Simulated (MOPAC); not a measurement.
**Single-point calculation of C4H7B (charge +1)**

C4H7B, charge +1, multiplicity 2, computed with PM3, unrestricted (MOPAC 23.2.5).

The geometry was optimised with PM3.

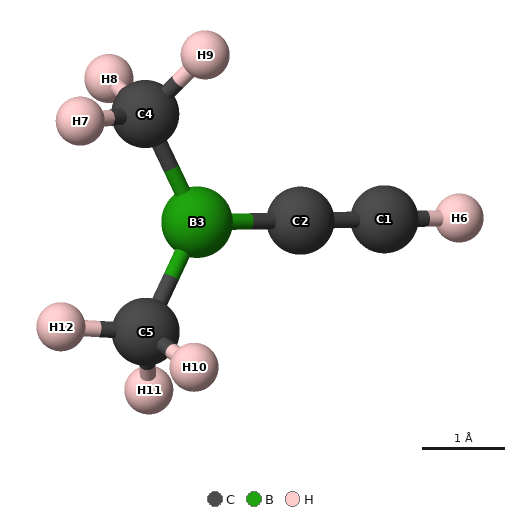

*The input geometry (ball-and-stick view, seen at a tilt; atoms are numbered from 1 in the order of the input).*

Bond lengths as drawn: B–C 1.47 to 1.53 Å, C–C 1.20 Å and C–H 1.06 to 1.10 Å.

### Summary

| quantity | value |
| --- | --- |
| outcome | converged |
| total energy | −24.481794 hartree |
| dispersion energy | 0.000000 hartree |
| heat of formation | 267.83 kcal/mol |
| basis functions | 27 |
| ⟨S²⟩ | 0.769 |
| hardware | 1 thread of Intel Xeon @ 2.90GHz (Ice Lake), 192 GiB of memory available, shared host |
| peak memory | 0.09 GiB |

MOPAC's energies along a path are heats of formation.

### Input file (mol.mop)
```
PM3 DOUBLET 1SCF DISP CHARGE=1 AUX(PRECISION=6) THREADS=1


C     -0.650809 +1     2.474584 +1     0.465438 +1
C     -0.350461 +1     1.335589 +1     0.248778 +1
B      0.018101 +1    -0.066186 +1    -0.017167 +1
C     -0.683669 +1    -1.171921 +1     0.765407 +1
C      1.087232 +1    -0.361011 +1    -1.064779 +1
H     -0.918529 +1     3.486769 +1     0.659165 +1
H     -0.202796 +1    -2.154478 +1     0.693345 +1
H     -1.699918 +1    -1.269470 +1     0.347741 +1
H     -0.798579 +1    -0.928987 +1     1.829856 +1
H      2.060677 +1    -0.098126 +1    -0.617478 +1
H      0.975130 +1     0.253009 +1    -1.967886 +1
H      1.140970 +1    -1.411090 +1    -1.375054 +1
```

Launch command:
```bash
mopac mol.mop
```

### Output
```
MOPAC v23.2.5
PM3 CALCULATION RESULTS

 *  PM3        - The PM3 Hamiltonian to be used
 *  DOUBLET    - SPIN STATE DEFINED AS A DOUBLET
 *
 *
 *
 *                 CHARGE ON SYSTEM = +1
 *
 *
 *
 *  1SCF       - DO 1 SCF AND THEN STOP
 *  THREADS=1  - MULTI-THREADING NOT USED
 *  AUX        - OUTPUT AUXILIARY INFORMATION
 *  DISP       - PRINT DISPERSION AND HYDROGEN BOND ENERGIES
PM3 DOUBLET 1SCF DISP CHARGE=1 AUX(PRECISION=6) THREADS=1

   ATOM   CHEMICAL          X               Y               Z
  NUMBER   SYMBOL      (ANGSTROMS)     (ANGSTROMS)     (ANGSTROMS)

     1       C         -0.65080900  *   2.47458400  *   0.46543800  *
     2       C         -0.35046100  *   1.33558900  *   0.24877800  *
     3       B          0.01810100  *  -0.06618600  *  -0.01716700  *
     4       C         -0.68366900  *  -1.17192100  *   0.76540700  *
     5       C          1.08723200  *  -0.36101100  *  -1.06477900  *
     6       H         -0.91852900  *   3.48676900  *   0.65916500  *
     7       H         -0.20279600  *  -2.15447800  *   0.69334500  *
     8       H         -1.69991800  *  -1.26947000  *   0.34774100  *
     9       H         -0.79857900  *  -0.92898700  *   1.82985600  *
    10       H          2.06067700  *  -0.09812600  *  -0.61747800  *
    11       H          0.97513000  *   0.25300900  *  -1.96788600  *
    12       H          1.14097000  *  -1.41109000  *  -1.37505400  *

          CARTESIAN COORDINATES

    NO.       ATOM           X           Y           Z

     1         C         -0.6508      2.4746      0.4654
     2         C         -0.3505      1.3356      0.2488
     3         B          0.0181     -0.0662     -0.0172
     4         C         -0.6837     -1.1719      0.7654
     5         C          1.0872     -0.3610     -1.0648
     6         H         -0.9185      3.4868      0.6592
     7         H         -0.2028     -2.1545      0.6933
     8         H         -1.6999     -1.2695      0.3477
     9         H         -0.7986     -0.9290      1.8299
    10         H          2.0607     -0.0981     -0.6175
    11         H          0.9751      0.2530     -1.9679
    12         H          1.1410     -1.4111     -1.3751

           Empirical Formula: C4 H7 B  =    12 atoms

      MOLECULAR POINT GROUP   :   C2

 DOUBLET STATE CALCULATION

          UHF CALCULATION, NO. OF ALPHA ELECTRONS =   13
                           NO. OF BETA  ELECTRONS =   12

 -------------------------------------------------------------------------------
 PM3 DOUBLET 1SCF DISP CHARGE=1 AUX(PRECISION=6) THREADS=1

     1SCF WAS SPECIFIED, SO BFGS WAS NOT USED
     SCF FIELD WAS ACHIEVED

                              PM3 CALCULATION

          FINAL HEAT OF FORMATION =        267.82645 KCAL/MOL =    1120.58588 KJ/MOL

          TOTAL ENERGY            =     -15362.55777 KCAL/MOL = ELECTRONIC ENERGY + CORE-CORE REPULSION
          ENERGY OF ATOMS         =      15630.38422 KCAL/MOL
                              SUM =        267.82645 KCAL/MOL
          DISPERSION ENERGY       =          0.00000 KCAL/MOL
                              SUM =        267.82645 KCAL/MOL = FINAL HEAT OF FORMATION

          TOTAL ENERGY            =       -666.18356 EV
          ELECTRONIC ENERGY       =      -2359.80546 EV
          CORE-CORE REPULSION     =       1693.62190 EV
          COSMO AREA              =        126.24 SQUARE ANGSTROMS
          COSMO VOLUME            =        111.03 CUBIC ANGSTROMS

          IONIZATION POTENTIAL    =         16.891086 EV
          ALPHA SOMO LUMO (EV)    =        -17.016 -6.116
          BETA  SOMO LUMO (EV)    =        -16.891-10.185
          NO. OF ALPHA ELECTRONS  =         13
          NO. OF BETA  ELECTRONS  =         12
          MOLECULAR WEIGHT        =         65.9093         POINT GROUP:  C2

          MOLECULAR DIMENSIONS (Angstroms)

            Atom       Atom       Distance
            H    12    H     6     5.68934
            H    11    H     9     4.24275
            H     8    H    10     3.03220

          SCF CALCULATIONS        =          1

          WALL-CLOCK TIME         =      0.016 SECONDS
          COMPUTATION TIME        =      0.010 SECONDS

   ATOM   CHEMICAL          X               Y               Z
  NUMBER   SYMBOL      (ANGSTROMS)     (ANGSTROMS)     (ANGSTROMS)

     1       C         -0.65080900  *   2.47458400  *   0.46543800  *
     2       C         -0.35046100  *   1.33558900  *   0.24877800  *
     3       B          0.01810100  *  -0.06618600  *  -0.01716700  *
     4       C         -0.68366900  *  -1.17192100  *   0.76540700  *
     5       C          1.08723200  *  -0.36101100  *  -1.06477900  *
     6       H         -0.91852900  *   3.48676900  *   0.65916500  *
     7       H         -0.20279600  *  -2.15447800  *   0.69334500  *
     8       H         -1.69991800  *  -1.26947000  *   0.34774100  *
     9       H         -0.79857900  *  -0.92898700  *   1.82985600  *
    10       H          2.06067700  *  -0.09812600  *  -0.61747800  *
    11       H          0.97513000  *   0.25300900  *  -1.96788600  *
    12       H          1.14097000  *  -1.41109000  *  -1.37505400  *

                             CARTESIAN COORDINATES

   1    C       -0.650809000     2.474584000     0.465438000
   2    C       -0.350461000     1.335589000     0.248778000
   3    B        0.018101000    -0.066186000    -0.017167000
   4    C       -0.683669000    -1.171921000     0.765407000
   5    C        1.087232000    -0.361011000    -1.064779000
   6    H       -0.918529000     3.486769000     0.659165000
   7    H       -0.202796000    -2.154478000     0.693345000
   8    H       -1.699918000    -1.269470000     0.347741000
   9    H       -0.798579000    -0.928987000     1.829856000
  10    H        2.060677000    -0.098126000    -0.617478000
  11    H        0.975130000     0.253009000    -1.967886000
  12    H        1.140970000    -1.411090000    -1.375054000

           Empirical Formula: C4 H7 B  =    12 atoms

      MOLECULAR POINT GROUP   :   C2

          ALPHA EIGENVALUES
 -40.46210 -37.00503 -33.69856 -26.68720 -23.67242 -20.65626 -20.14955 -19.93796
 -18.02171 -17.99216 -17.98443 -17.65671 -17.01570  -6.11625  -5.49683  -3.78875
  -3.50701  -2.18910  -1.70221  -1.70079  -0.57382  -0.46931  -0.40381  -0.25730
  -0.25400   0.06580   0.07465

           BETA EIGENVALUES
 -39.99181 -36.36185 -33.37127 -26.41333 -23.38866 -20.37271 -20.04885 -18.93235
 -17.92535 -17.67855 -17.54337 -16.89109 -10.18538  -5.87638  -4.24851  -3.47186
  -3.36230  -1.93233  -1.60176  -1.47885  -0.48590  -0.40683  -0.26644  -0.18995
  -0.18572   0.11073   0.15639

              NET ATOMIC CHARGES AND DIPOLE CONTRIBUTIONS

  ATOM NO.   TYPE          CHARGE      No. of ELECS.   s-Pop       p-Pop
    1          C           0.240134        3.7599     1.24787     2.51200
    2          C           0.068504        3.9315     1.23170     2.69979
    3          B          -0.081970        3.0820     1.05526     2.02671
    4          C          -0.066516        4.0665     1.10604     2.96047
    5          C          -0.066549        4.0665     1.10599     2.96056
    6          H           0.221239        0.7788     0.77876
    7          H           0.107987        0.8920     0.89201
    8          H           0.128372        0.8716     0.87163
    9          H           0.106170        0.8938     0.89383
   10          H           0.128356        0.8716     0.87164
   11          H           0.106404        0.8936     0.89360
   12          H           0.107866        0.8921     0.89213
 DIPOLE           X         Y         Z       TOTAL
 POINT-CHG.    -0.711     2.693     0.512     2.832
 HYBRID        -0.212     0.807     0.153     0.848
 SUM           -0.923     3.500     0.665     3.681

          ATOMIC ORBITAL ELECTRON POPULATIONS

     Atom    s        px        py        pz
    1  C   1.24787   0.80771   0.94281   0.76147
    2  C   1.23170   0.88999   0.97145   0.83834
    3  B   1.05526   0.57770   0.82596   0.62305
    4  C   1.10604   0.99200   0.97905   0.98943
    5  C   1.10599   0.93737   1.06851   0.95468
    6  H   0.77876
    7  H   0.89201
    8  H   0.87163
    9  H   0.89383
   10  H   0.87164
   11  H   0.89360
   12  H   0.89213

                    (SZ)    =    0.500000
                    (S**2)  =    0.769379

          ATOMIC ORBITAL SPIN POPULATIONS

    Atom   Total    s     px     py     pz
         Atomic
    1  C  0.6198  0.033  0.227  0.066  0.293
    2  C  0.1616  0.006  0.051  0.014  0.091
    3  B -0.0039 -0.021  0.016 -0.020  0.021
    4  C  0.1436  0.011  0.044  0.053  0.036
    5  C  0.1432  0.011  0.070  0.010  0.052
    6  H -0.0409 -0.041
    7  H -0.0102 -0.010
    8  H -0.0015 -0.002
    9  H -0.0000 -0.000
   10  H -0.0015 -0.001
   11  H  0.0001  0.000
   12  H -0.0102 -0.010

 *                    *
 * JOB ENDED NORMALLY *
 *                    *

 TOTAL JOB TIME:             0.02 SECONDS

 == MOPAC DONE ==
```
